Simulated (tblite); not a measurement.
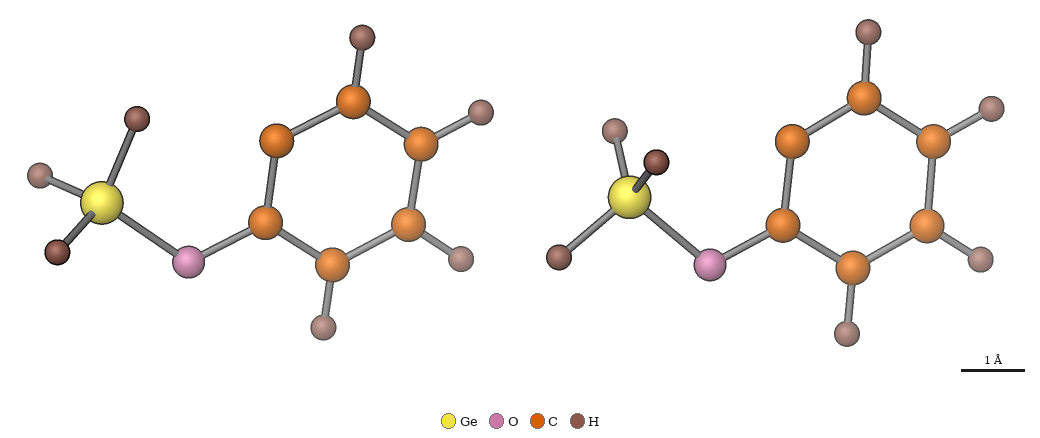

Two geometries of C6H7GeO (multiplicity 2), drawn at one scale. One is the start of a relaxation, the other its converged end. Style: ball-and-stick. Shown at a tilt.

All numbers below come from GFN2-xTB geometry optimisation, gas phase in tblite 0.8.0. 

> Which of the two is the end point?

The right one is the relaxed one. The atom that moves furthest after the best rigid fit is an H atom (1.15 Å). Largest moves by element: H 1.15 Å, C 0.26 Å, O 0.20 Å, Ge 0.17 Å. Among the contacts that change: C–Ge 2.999 → 2.817 Å, Ge–H 1.571 → 1.497 Å, Ge–H 1.540 → 1.493 Å, C–O 1.391 → 1.347 Å. Bond angles that change, for instance: O–Ge–H 111.5° → 100.5°, H–Ge–H 104.6° → 112.7°, Ge–O–C 117.7° → 113.0°. Among other motions, torsion angles change about Ge–O by about 50°. Over 103 geometry steps the energy falls by 8.89 kcal/mol.

The GFN2-xTB geometry optimisation behind this (15 atoms in its input) needed 0.54 s of wall time on one thread of Arm Neoverse V2, with a peak memory of 0.18 GiB. The host was shared with other jobs.
